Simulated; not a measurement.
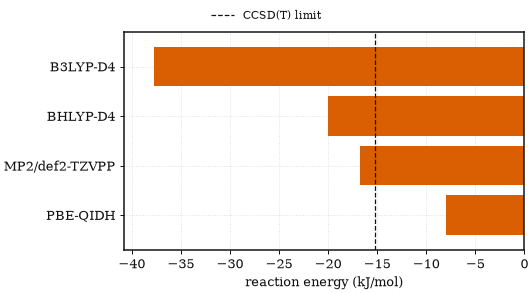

Electronic reaction energy of SnNH₄OF ([NH2][SnH]([OH])[F]) → SnNH₂F ([NH2][Sn][F]) [singlet] + H₂O (O) (SMILES in brackets) at several levels (functionals in def2-TZVPP unless a basis is named), isolated molecules at PBE0-D4 triple-zeta geometries, minima by their frequencies, no zero-point or thermal terms. The line is frozen-core CCSD(T) at the basis limit (MP2 extrapolated from triple and quadruple zeta, plus CCSD(T) less MP2 in a smaller set). PBE-QIDH holds a correlation term that converges slowly with the basis, so part of the distance to the limit is basis error. No dispersion term is added to PBE-QIDH. The distance of MP2/def2-TZVPP to the limit includes basis error. Core potentials past Kr. The limit lies 4.1 kJ/mol from CCSD(T)/def2-TZVPP, so the line itself is uncertain by a part of that.

> Which level comes closest to the line (CCSD(T) limit), and which misses most?

Closest MP2/def2-TZVPP (−16.8 kJ/mol), against −15.2 kJ/mol; farthest B3LYP-D4 (−37.8 kJ/mol).

> What range do the values span, the line included?

From −37.8 kJ/mol (B3LYP-D4) to −8.0 kJ/mol (PBE-QIDH).

Caveats: outer-core shells are correlated without core-valence functions, which makes the correlated values less sure; spin-orbit coupling is left out, and with Sn it can shift these values.
